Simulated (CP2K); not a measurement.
**NS (Mononitrogen monosulfide): PM3**

Aim: the energy change on altering one bond length of NS (Mononitrogen monosulfide) at PM3, from 2 runs. 

The results are computed with CP2K 2026.2.

4 further runs of the same task are left out: 1 that didn't finish, 3 set aside as unsound or not needed.

**1. The structure to begin with**

The species is NS (2 atoms), meant as a doublet with charge 0. SMILES: `[N]=S`. Geometry: relaxed at GFN2-xTB.

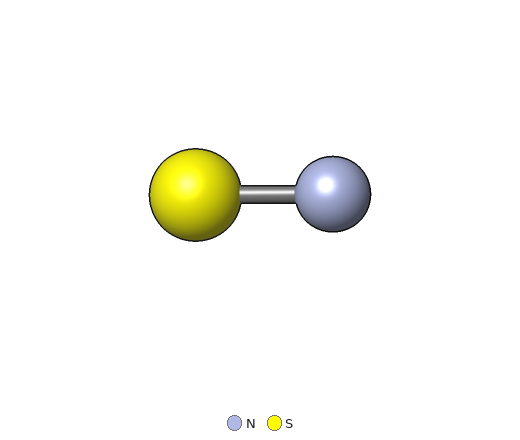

Viewed from a chosen angle; nitrogen light blue, sulfur yellow.

**2. The energy at PM3**

The input, molecule.xyz:

```xyz
2

N      0.000000     0.000000     0.000000
S      0.000000     0.000000     1.463180
```

The input, job.inp:

```
&GLOBAL
  PROJECT_NAME job
  RUN_TYPE ENERGY
  PRINT_LEVEL MEDIUM
&END

&FORCE_EVAL
  METHOD Quickstep
  &DFT
    CHARGE 0
    MULTIPLICITY 2
    UKS T
    &QS
      METHOD PM3
      EPS_DEFAULT 1.0E-10
      &SE
        &COULOMB
          CUTOFF [angstrom] 50
          RC_RANGE [angstrom] 0
        &END
        &EXCHANGE
          CUTOFF [angstrom] 50
          RC_RANGE [angstrom] 0
        &END
      &END
    &END
    &POISSON
      PERIODIC NONE
      POISSON_SOLVER ANALYTIC
    &END
    &SCF
      SCF_GUESS ATOMIC
      EPS_SCF 1.0E-07
      MAX_SCF 40
      &OT ON
        MINIMIZER CG
        PRECONDITIONER FULL_ALL
      &END
      &OUTER_SCF
        EPS_SCF 1.0E-07
        MAX_SCF 5
      &END
    &END
    # extra output
    &PRINT
      &MOMENTS
        PERIODIC F
        REFERENCE COM
        MAX_MOMENT 1
      &END
      &MO_CUBES
        NLUMO 5
        NHOMO -1
        WRITE_CUBE F
      &END
      &HIRSHFELD OFF
      &END
    &END
  &END
  &SUBSYS
    &CELL
      ABC [angstrom] 10 10 11.5
      PERIODIC NONE
    &END
    &TOPOLOGY
      COORD_FILE_NAME molecule.xyz
      COORD_FILE_FORMAT XYZ
      &CENTER_COORDINATES
      &END
    &END
  &END
&END
```

On the command line:

```console
$ OMP_NUM_THREADS=1 cp2k.psmp -i job.inp -o job.out
```

The log of the run:

```text
CP2K| version string:                                       CP2K version 2026.2
[...]
 GLOBAL| Method name                                                        CP2K
[...]
 GLOBAL| Run type                                                         ENERGY
[...]
                             - Atoms:                                          2
[...]
                             - Spherical basis functions:                      8
[...]
 Number of electrons:                                                          6
[...]
     1 OT CG       0.15E+00    0.0     0.17480572       -11.9099603133 -1.19E+01
[...]
    34 OT CG       0.19E+00    0.0     0.00000007       -12.7249133199 -9.95E-14
  *** SCF run converged in    34 steps ***
  Core-core repulsion energy [eV]:                            221.38147195599961
  Core Hamiltonian energy [eV]:                              -539.60054010017438
  Two-electron integral energy [eV]:                          -56.08686549161095
  Electronic energy [eV]:                                    -567.64397284597987
  Total energy [eV]:                                         -346.26250088998023
  Atomic reference energy [eV]:                               348.84703468417740
  Heat of formation [kcal/mol]:                                59.60076990640068
[...]
 SE_DIPOLE| Moment [Debye]         -0.00000006       0.00000003      -1.84847455
 SE_DIPOLE| Derivative [a.u.]       0.00000000       0.00000000       0.00000000
 *** WARNING in qs_scf_post_se.F:140 :: Printing of MO cube files not ***
 *** implemented for Semi-Empirical method.                           ***
 ENERGY| Total FORCE_EVAL ( QS ) energy [hartree]            -12.724913319928488
[...]
```

It took 0.75 s on 1 thread of Arm Neoverse V2, shared host.

**3. The distorted shape at the same level**

The input, molecule.xyz:

```xyz
2

N      0.000000     0.000000    -0.146320
S      0.000000     0.000000     1.463180
```

The input, job.inp:

```
&global
 project_name job
 run_type ENERGY
 print_level MEDIUM
&end global

&force_eval
 method Quickstep
 &dft
  multiplicity 2
  unrestricted_kohn_sham T
  ! Quickstep
  &qs
   method PM3
   eps_default 1.0E-10
   &se
    &coulomb
     cutoff [angstrom] 50
     rc_range [angstrom] 0
    &end coulomb
    &exchange
     cutoff [angstrom] 50
     rc_range [angstrom] 0
    &end exchange
   &end se
  &end qs
  &poisson
   periodic NONE
   poisson_solver ANALYTIC
  &end poisson
  &scf
   scf_guess ATOMIC
   eps_scf 1.0E-07
   max_scf 40
   &ot
    minimizer CG
    preconditioner FULL_ALL
   &end ot
   &outer_scf
    eps_scf 1.0E-07
    max_scf 5
   &end outer_scf
  &end scf
  ! extra output
  &print
   &moments
    periodic F
    reference COM
    max_moment 1
   &end moments
   &mo_cubes
    nlumo 5
    nhomo -1
    write_cube F
   &end mo_cubes
   &hirshfeld OFF
   &end hirshfeld
  &end print
 &end dft
 ! atoms, cell and kinds
 &subsys
  &cell
   abc 10 10 11.6
   periodic NONE
  &end cell
  &topology
   coord_file_name molecule.xyz
   coord_file_format XYZ
   &center_coordinates
   &end center_coordinates
  &end topology
 &end subsys
&end force_eval
```

On the command line:

```console
$ OMP_NUM_THREADS=1 cp2k.psmp job.inp > job.out
```

The log of the run:

```text
CP2K| version string:                                       CP2K version 2026.2
[...]
 GLOBAL| Method name                                                        CP2K
[...]
 GLOBAL| Run type                                                         ENERGY
[...]
                             - Atoms:                                          2
[...]
                             - Spherical basis functions:                      8
[...]
 Number of electrons:                                                          6
[...]
     1 OT CG       0.15E+00    0.0     0.17090289       -11.9654825493 -1.20E+01
[...]
     6 OT CG       0.68E+00    0.0     0.00000006       -12.7114247689 -3.11E-13
  *** SCF run converged in     6 steps ***
  Core-core repulsion energy [eV]:                            207.88687627507434
  Core Hamiltonian energy [eV]:                              -535.80237194720144
  Two-electron integral energy [eV]:                          -35.95992615648468
  Electronic energy [eV]:                                    -553.78233502544367
  Total energy [eV]:                                         -345.89545875036936
  Atomic reference energy [eV]:                               348.84703468417740
  Heat of formation [kcal/mol]:                                68.06496339383582
[...]
 SE_DIPOLE| Moment [Debye]         -0.00000018       0.00000007      -1.66423605
 SE_DIPOLE| Derivative [a.u.]       0.00000000       0.00000000       0.00000000
 *** WARNING in qs_scf_post_se.F:140 :: Printing of MO cube files not ***
 *** implemented for Semi-Empirical method.                           ***
 ENERGY| Total FORCE_EVAL ( QS ) energy [hartree]            -12.711424768903457
[...]
```

Run time: 0.85 s. Hardware: 1 thread of Arm Neoverse V2, shared host.

**4. Results**

Level: PM3.

| quantity | value |
| --- | --- |
| first shape: total energy | -12.72491 Eh |
| first shape: dipole moment | 1.85 D |
| first shape: heat of formation | 59.6 kcal/mol |
| distorted shape: total energy | -12.71142 Eh |
| distorted shape: dipole moment | 1.66 D |
| distorted shape: heat of formation | 68.1 kcal/mol |
| energy change with the N1–S2 bond stretched from 1.463 to 1.609 Å | 0.367 eV |

**Reading.** With the N1–S2 bond stretched from 1.463 to 1.609 Å the energy rises by 0.37 eV (8.5 kcal/mol). The first shape isn't relaxed at this level, so the change isn't measured from a minimum.
